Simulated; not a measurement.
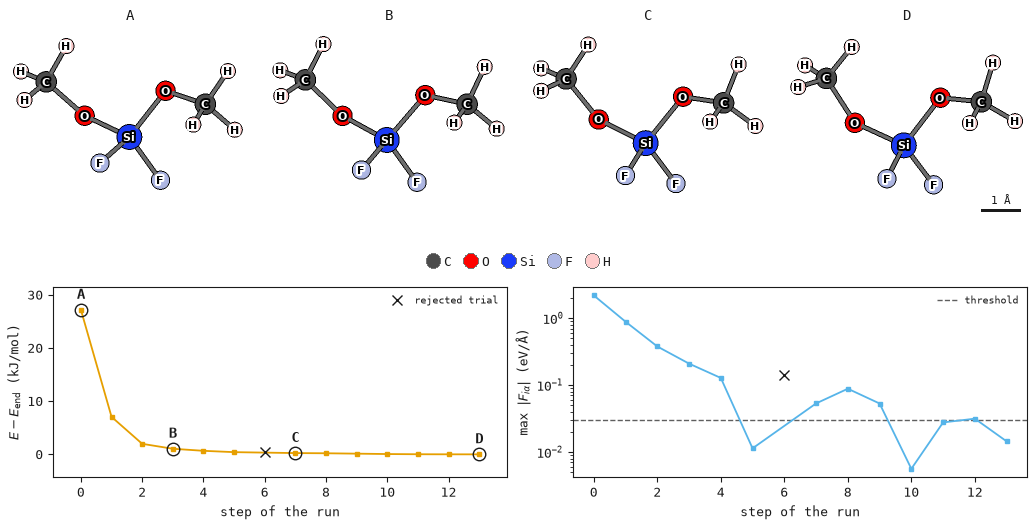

Frames of a relaxation of C2H6F2O2Si (coarse preliminary run), marked on the history of the run. A ball-and-stick model, seen at a tilt.

The start comes from a force field.

These are results of RKS PBE-D4/def2-SVP, not measurements.

Input
```yaml
crystal:
  periodic: [false, false, false]
  atoms:
    - {symbol: C, position_ang: [-1.885100, -0.211800, 1.303600]}
    - {symbol: O, position_ang: [-1.074800, -0.262100, 0.170800]}
    - {symbol: Si, position_ang: [0.178600, 0.791100, 0.088600]}
    - {symbol: F, position_ang: [-0.260100, 2.295400, 0.245800]}
    - {symbol: F, position_ang: [1.205300, 0.448400, 1.294700]}
    - {symbol: O, position_ang: [1.032000, 0.649100, -1.328200]}
    - {symbol: C, position_ang: [1.720000, -0.590900, -1.576800]}
    - {symbol: H, position_ang: [-1.359900, -0.350100, 2.220700]}
    - {symbol: H, position_ang: [-2.709100, -0.910800, 1.225800]}
    - {symbol: H, position_ang: [-2.423700, 0.812800, 1.361900]}
    - {symbol: H, position_ang: [2.458900, -0.792500, -0.811300]}
    - {symbol: H, position_ang: [2.202100, -0.511300, -2.540200]}
    - {symbol: H, position_ang: [0.936300, -1.402200, -1.640500]}
basis:
  gaussian: {orbitals: def2-SVP}
hamiltonian: {xc: pbe, dispersion: d4}
relax: {f_tol: 0.03, max_steps: 200}
```

Run as
```bash
dft run in.yaml --threads 4 --pin off --events-out ev --progress --plain --max-ram 11315MiB
```

> Describe the path.

Over 12 accepted moves (13 points after the start) the energy falls by 27.2 kJ/mol. Largest force component: 2.2 eV/Å at the start, 0.014 eV/Å at the end. The line search rejected the trial step at point 6 of the run, counted from 0. The forces were under the threshold at step 5 (counted from 0), but the run went on from there. F5 moves most after the best rigid fit: 0.49 Å. Largest moves by element: F 0.49 Å, H 0.38 Å, O 0.32 Å, Si 0.23 Å, C 0.12 Å. Some distances before and after: C1–H10 1.159 → 1.112 Å, C1–H8 1.066 → 1.112 Å, Si3–F4 1.575 → 1.616 Å, C1–O2 1.394 → 1.422 Å. Bond angles that change, for instance: Si3–O6–C7 117.8° → 125.1°, F5–Si3–O6 106.9° → 112.8°, H9–C1–H10 102.7° → 108.3°. Among other motions, groups turn about Si3–O6 by about 25°. From step 0 to 3: F5 moves most (0.19 Å), energy −26.1 kJ/mol. From step 3 to 7: F5 moves most (0.19 Å), energy −0.81 kJ/mol. From step 7 to 13: H12 moves most (0.15 Å), energy −0.24 kJ/mol.

```tsv
step	E − E(0), kJ/mol	largest force component, eV/Å	note
0	0.00	2.1901	
1	-20.13	0.8868	
2	-25.20	0.3782	
3	-26.13	0.2096	
4	-26.51	0.1280	
5	-26.76	0.0114	
6	-26.69	0.1438	rejected
7	-26.94	0.0533	
8	-26.98	0.0883	
9	-27.05	0.0531	
10	-27.12	0.0056	
11	-27.16	0.0277	
12	-27.17	0.0315	
13	-27.18	0.0145
```

A run of the calculation behind this (13 atoms in its input) needed 28 s of wall time on 4 threads of Arm Neoverse V1. The host was shared, so the time is rough. The program was a development build.
